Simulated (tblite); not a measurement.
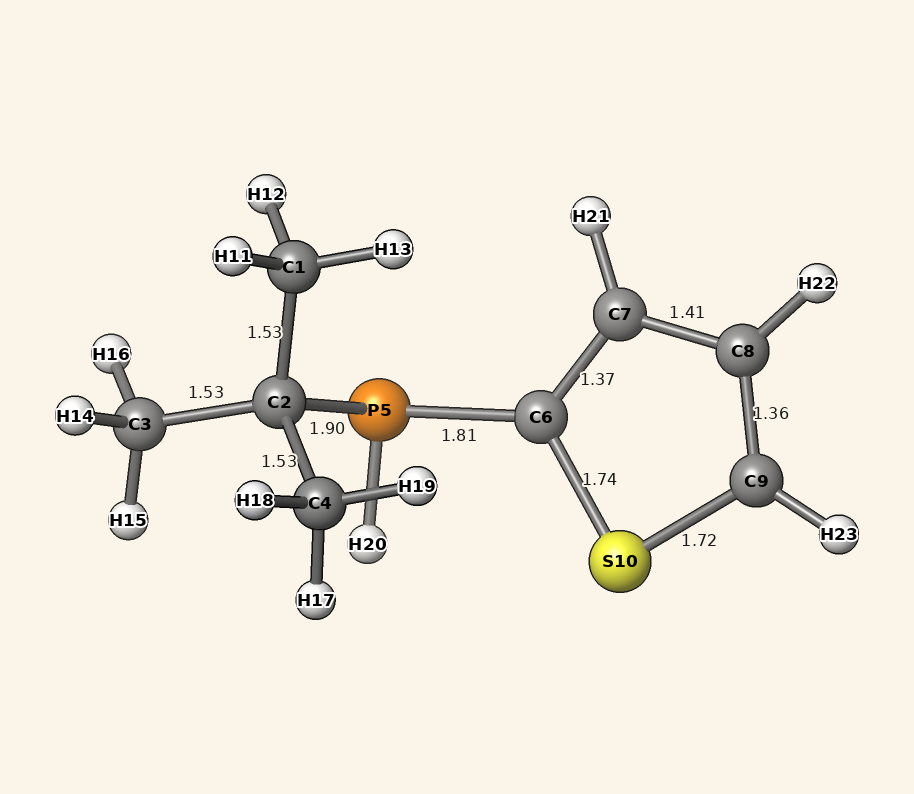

Bond lengths are marked in Å; every bond is drawn as one stick. The geometry was computed by an optimisation with GFN2-xTB. A GFN2-xTB frequency run at this geometry shows a minimum.

Q: Assign a bond order to each marked bond.

A: C1–C2 single; C2–C3 single; C2–C4 single; C2–P5 single; P5–C6 single; C6–C7 aromatic; C6–S10 aromatic; C7–C8 aromatic; C8–C9 aromatic; C9–S10 aromatic.

Q: Write the SMILES.

A: CC(C)(C)Pc1cccs1

The GFN2-xTB harmonic vibrations run behind this (23 atoms in its input) took 1.3 s on one thread of Arm Neoverse V1, with a peak memory of 0.18 GiB. The host was shared, so the time is rough.
